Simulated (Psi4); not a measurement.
## Run report: SiNH3, energy and gradient calculation

SiNH3, multiplicity 3, computed with r2SCAN/cc-pVDZ, UKS (Psi4 1.11).

The geometry comes from this level: GFN2-xTB.

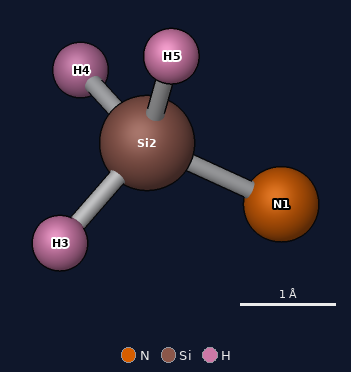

Figure 1. The input geometry (ball-and-stick view, seen at a tilt; atoms are numbered from 1 in the order of the input). Bond lengths as drawn: H–Si 1.48 Å and N–Si 1.66 Å.

Input file (calc.py):
```python
import psi4

psi4.set_memory(1600000000)
psi4.set_num_threads(1)
psi4.core.set_output_file('output.dat', False)

geom = psi4.geometry("""
0 3
N
Si 1 1.655222
H 2 1.475721 1 111.26844
H 2 1.475928 3 107.72827 1 122.03018
H 2 1.475871 3 107.70779 4 115.92567
symmetry c1
""")

options = {'reference': 'uks', 'puream': True, 'e_convergence': 1e-09, 'd_convergence': 1e-08, 'scf_type': 'pk', 'dft_radial_points': 99, 'dft_spherical_points': 590, 'maxiter': 200}
psi4.set_options(options)

e = psi4.gradient('r2scan/cc-pVDZ', molecule=geom)
print('gradient / Eh bohr^-1')
print(e.np.round(6))
```

Run on 1 thread of Intel Xeon @ 2.90GHz (Ice Lake), 128 GiB of memory available, shared host.

Launch command:
```bash
python calc.py
```

Log:
```
gradient() will perform analytic gradient computation.

   => Loading Basis Set <=

    Name: CC-PVDZ
    Role: ORBITAL
    Keyword: BASIS

         ---------------------------------------------------------
                                   SCF
                              UKS Reference
                        1 Threads,   1525 MiB Core
         ---------------------------------------------------------

  ==> Geometry <==

    Molecular point group: c1
    Full point group: C1

    Geometry (in Angstrom), charge = 0, multiplicity = 3:

       Center              X                  Y                   Z               Mass
    ------------   -----------------  -----------------  -----------------  -----------------
         N            0.000002055040    -0.000066752853    -1.176008717429    14.003074004430
         SI           0.000002055040    -0.000066752853     0.479213282571    27.976926534650
         H            0.000002055040    -1.375278128665     1.014513330841     1.007825032230
         H           -1.191823758241     0.689208635154     1.011016001130     1.007825032230
         H            1.191736102436     0.688850020621     1.011527896445     1.007825032230

  Running in c1 symmetry.

  Rotational constants: A =      2.94402  B =      0.53091  C =      0.53090 [cm^-1]
  Rotational constants: A =  88259.61640  B =  15916.38181  C =  15915.87223 [MHz]
  Nuclear repulsion =   51.355046571734498

  Charge       = 0
  Multiplicity = 3
  Electrons    = 24
  Nalpha       = 13
  Nbeta        = 11

  ==> Algorithm <==

  SCF Algorithm Type is PK.
  DIIS enabled.
  MOM disabled.
  Fractional occupation disabled.
  Guess Type is SAD.
  Energy threshold   = 1.00e-09
  Density threshold  = 1.00e-08
  Integral threshold = 1.00e-12

  ==> Primary Basis <==

  Basis Set: CC-PVDZ
    Blend: CC-PVDZ
    Number of shells: 23
    Number of basis functions: 47
    Number of Cartesian functions: 49
    Spherical Harmonics?: true
    Max angular momentum: 2

  ==> DFT Potential <==

   => LibXC <=

    Version 7.1.2

   => Composite Functional: R2SCAN <=

    r2SCAN Meta-GGA XC Functional  (0.1021/acs.jpclett.0c02405)

    Deriv               =              1
    GGA                 =           TRUE
    Meta                =           TRUE

    Exchange Hybrid     =          FALSE
    MP2 Hybrid          =          FALSE

   => Exchange Functionals <=

    1.0000   XC_MGGA_X_R2SCAN

   => Correlation Functionals <=

    1.0000   XC_MGGA_C_R2SCAN

   => LibXC Density Thresholds  <==

    XC_MGGA_C_R2SCAN:  1.00E-15
    XC_MGGA_X_R2SCAN:  1.00E-11

   => Molecular Quadrature <=

    Radial Scheme          =       TREUTLER
    Pruning Scheme         =           NONE
    Nuclear Scheme         =       TREUTLER

    Blocking Scheme        =         OCTREE
    BS radius alpha        =              1
    Pruning alpha          =              1
    Radial Points          =             99
    Spherical Points       =            590
    Total Points           =         279137
    Total Blocks           =           2087
    Max Points             =            256
    Max Functions          =             47
    Weights Tolerance      =       1.00E-15

  ==> Integral Setup <==

  Using in-core PK algorithm.
   Calculation information:
      Number of atoms:                   5
      Number of AO shells:              23
      Number of primitives:             87
      Number of atomic orbitals:        49
      Number of basis functions:        47

      Integral cutoff                 1.00e-12
      Number of threads:                 1

  Performing in-core PK
  Using 1273512 doubles for integral storage.
  We computed 38226 shell quartets total.
  Whereas there are 38226 unique shell quartets.

  ==> DiskJK: Disk-Based J/K Matrices <==

    J tasked:                  Yes
    K tasked:                   No
    wK tasked:                  No
    Memory [MiB]:              203
    Schwarz Cutoff:          1E-12

  Cached 100.0% of DFT collocation blocks in 0.919 [GiB].

  Minimum eigenvalue in the overlap matrix is 1.3232624639E-02.
  Reciprocal condition number of the overlap matrix is 3.3991942799E-03.
    Using symmetric orthogonalization.

  ==> Pre-Iterations <==

  SCF Guess: Superposition of Atomic Densities via on-the-fly atomic UHF (no occupation information).

   -------------------------
    Irrep   Nso     Nmo
   -------------------------
     A         47      47
   -------------------------
    Total      47      47
   -------------------------

  ==> Iterations <==

                        Total Energy        Delta E     RMS |[F,P]|

   @UKS iter SAD:  -345.38514637665708   -3.45385e+02   0.00000e+00
   @UKS iter   1:  -345.75362510988447   -3.68479e-01   8.26512e-03 DIIS/ADIIS
   @UKS iter   2:  -345.64157379412705    1.12051e-01   1.22496e-02 DIIS/ADIIS
   @UKS iter   3:  -345.84912654597724   -2.07553e-01   1.17983e-03 DIIS/ADIIS
   @UKS iter   4:  -345.85105938541079   -1.93284e-03   6.21523e-04 DIIS/ADIIS
   @UKS iter   5:  -345.85165807489108   -5.98689e-04   8.43602e-05 DIIS
   @UKS iter   6:  -345.85167000923781   -1.19343e-05   4.27601e-05 DIIS
   @UKS iter   7:  -345.85167386422449   -3.85499e-06   5.37823e-06 DIIS
   @UKS iter   8:  -345.85167392300536   -5.87809e-08   1.39425e-06 DIIS
   @UKS iter   9:  -345.85167392701482   -4.00945e-09   3.23025e-07 DIIS
   @UKS iter  10:  -345.85167392721104   -1.96223e-10   5.13837e-08 DIIS
   @UKS iter  11:  -345.85167392721866   -7.61702e-12   1.14760e-08 DIIS
   @UKS iter  12:  -345.85167392721928   -6.25278e-13   4.44185e-09 DIIS
  Energy and wave function converged.

  ==> Post-Iterations <==

   Electrons on quadrature grid:
      Nalpha   =   12.9999999545 ; deviation = -4.552e-08
      Nbeta    =   10.9999999648 ; deviation = -3.518e-08
      Ntotal   =   23.9999999193 ; deviation = -8.071e-08

   @Spin Contamination Metric:   1.097007435E-02
   @S^2 Expected:                2.000000000E+00
   @S^2 Observed:                2.010970074E+00
   @S   Expected:                1.000000000E+00
   @S   Observed:                1.000000000E+00

    Orbital Energies [Eh]
    ---------------------

    Alpha Occupied:

       1A    -65.845988     2A    -14.224349     3A     -5.221512
       4A     -3.563503     5A     -3.562369     6A     -3.562368
       7A     -0.810594     8A     -0.495842     9A     -0.369297
      10A     -0.369281    11A     -0.307326    12A     -0.286861
      13A     -0.286772

    Alpha Virtual:

      14A      0.018646    15A      0.062855    16A      0.063064
      17A      0.083554    18A      0.258008    19A      0.258013
      20A      0.309156    21A      0.346795    22A      0.347008
      23A      0.375208    24A      0.429376    25A      0.429439
      26A      0.558517    27A      0.641468    28A      0.770607
      29A      0.770823    30A      0.856780    31A      0.856854
      32A      0.941148    33A      1.197109    34A      1.203879
      35A      1.310775    36A      1.310945    37A      1.537774
      38A      1.537890    39A      1.552349    40A      1.730470
      41A      1.730715    42A      1.882948    43A      1.986614
      44A      1.987413    45A      2.044469    46A      2.045511
      47A      2.350055

    Beta Occupied:

       1A    -65.846784     2A    -14.183680     3A     -5.222142
       4A     -3.564599     5A     -3.563311     6A     -3.563310
       7A     -0.695621     8A     -0.476082     9A     -0.340440
      10A     -0.340386    11A     -0.267706

    Beta Virtual:

      12A     -0.148588    13A     -0.148523    14A      0.026730
      15A      0.081092    16A      0.081351    17A      0.099075
      18A      0.264979    19A      0.265000    20A      0.325454
      21A      0.363155    22A      0.363433    23A      0.385379
      24A      0.441396    25A      0.441433    26A      0.581034
      27A      0.660481    28A      0.852136    29A      0.852444
      30A      0.909383    31A      0.909412    32A      0.961156
      33A      1.220339    34A      1.290360    35A      1.339088
      36A      1.339250    37A      1.582126    38A      1.590684
      39A      1.590875    40A      1.852448    41A      1.852643
      42A      1.907824    43A      2.033682    44A      2.034544
      45A      2.095200    46A      2.096344    47A      2.413920

    Final Occupation by Irrep:
              A
    DOCC [    11 ]
    SOCC [     2 ]
    NA   [    13 ]
    NB   [    11 ]

  @UKS Final Energy:  -345.85167392721928

   => Energetics <=

    Nuclear Repulsion Energy =             51.3550465717344977
    One-Electron Energy =                -578.9376533210780735
    Two-Electron Energy =                 210.5943580724153321
    DFT Exchange-Correlation Energy =     -28.8634252502910549
    Empirical Dispersion Energy =           0.0000000000000000
    VV10 Nonlocal Energy =                  0.0000000000000000
    Total Energy =                       -345.8516739272192808

  UHF NO Occupations:
  HONO-2 :   11  A 1.9975810
  HONO-1 :   12  A 1.0000000
  HONO-0 :   13  A 1.0000000
  LUNO+0 :   14  A 0.0024190
  LUNO+1 :   15  A 0.0011729
  LUNO+2 :   16  A 0.0011699
  LUNO+3 :   17  A 0.0005702

Computation Completed

Properties will be evaluated at   0.000000,   0.000000,   0.000000 [a0]

Properties computed using the SCF density matrix

 Multipole Moments:

 ------------------------------------------------------------------------------------
     Multipole            Electronic (a.u.)      Nuclear  (a.u.)        Total (a.u.)
 ------------------------------------------------------------------------------------

 L = 1.  Multiply by 2.5417464519 to convert [e a0] to [Debye]
 Dipole X            :          0.0001467           -0.0000802            0.0000665
 Dipole Y            :         -0.0038319            0.0026054           -0.0012265
 Dipole Z            :         -2.2611394            2.8610116            0.5998723
 Magnitude           :                                                    0.5998735

 ------------------------------------------------------------------------------------

	total time  =         21 seconds =       0.35 minutes

         ------------------------------------------------------------
                                   SCF GRAD
         ------------------------------------------------------------

  ==> Geometry <==

    Molecular point group: c1
    Full point group: C1

    Geometry (in Angstrom), charge = 0, multiplicity = 3:

       Center              X                  Y                   Z               Mass
    ------------   -----------------  -----------------  -----------------  -----------------
         N            0.000002055040    -0.000066752853    -1.176008717429    14.003074004430
         SI           0.000002055040    -0.000066752853     0.479213282571    27.976926534650
         H            0.000002055040    -1.375278128665     1.014513330841     1.007825032230
         H           -1.191823758241     0.689208635154     1.011016001130     1.007825032230
         H            1.191736102436     0.688850020621     1.011527896445     1.007825032230

  Nuclear repulsion =   51.355046571734498

  ==> Basis Set <==

  Basis Set: CC-PVDZ
    Blend: CC-PVDZ
    Number of shells: 23
    Number of basis functions: 47
    Number of Cartesian functions: 49
    Spherical Harmonics?: true
    Max angular momentum: 2

  ==> DirectJKGrad: Integral-Direct SCF Gradients <==

    Gradient:                    1
    J tasked:                  Yes
    K tasked:                   No
    wK tasked:                  No
    Integrals threads:           1
    Schwarz Cutoff:          1E-12

  ==> DFT Potential <==

   => LibXC <=

    Version 7.1.2

   => Composite Functional: R2SCAN <=

    r2SCAN Meta-GGA XC Functional  (0.1021/acs.jpclett.0c02405)

    Deriv               =              1
    GGA                 =           TRUE
    Meta                =           TRUE

    Exchange Hybrid     =          FALSE
    MP2 Hybrid          =          FALSE

   => Exchange Functionals <=

    1.0000   XC_MGGA_X_R2SCAN

   => Correlation Functionals <=

    1.0000   XC_MGGA_C_R2SCAN

   => LibXC Density Thresholds  <==

    XC_MGGA_C_R2SCAN:  1.00E-15
    XC_MGGA_X_R2SCAN:  1.00E-11

   => Molecular Quadrature <=

    Radial Scheme          =       TREUTLER
    Pruning Scheme         =           NONE
    Nuclear Scheme         =       TREUTLER

    Blocking Scheme        =         OCTREE
    BS radius alpha        =              1
    Pruning alpha          =              1
    Radial Points          =             99
    Spherical Points       =            590
    Total Points           =         279137
    Total Blocks           =           2087
    Max Points             =            256
    Max Functions          =             47
    Weights Tolerance      =       1.00E-15

  -Total Gradient:
     Atom            X                  Y                   Z
    ------   -----------------  -----------------  -----------------
       1       -0.000006863429     0.000058460557     0.082297943102
       2        0.000013072827    -0.000129352035    -0.075453546779
       3        0.000009981371     0.010338236304    -0.002093822040
       4        0.008899663001    -0.005126137811    -0.002111587487
       5       -0.008916991445    -0.005145187505    -0.002108898819

	total time  =          4 seconds =       0.07 minutes
```

Standard output:
```
gradient / Eh bohr^-1
[[-7.0000e-06  5.8000e-05  8.2298e-02]
 [ 1.3000e-05 -1.2900e-04 -7.5454e-02]
 [ 1.0000e-05  1.0338e-02 -2.0940e-03]
 [ 8.9000e-03 -5.1260e-03 -2.1120e-03]
 [-8.9170e-03 -5.1450e-03 -2.1090e-03]]
```

Summary:

```tsv
quantity	value
outcome	converged
total energy	−345.851674 hartree
basis functions	47
largest force	4.232 eV/Å
⟨S²⟩	2.011
dipole moment	1.52 D
wall time	27 s
peak memory	1.3 GiB
```
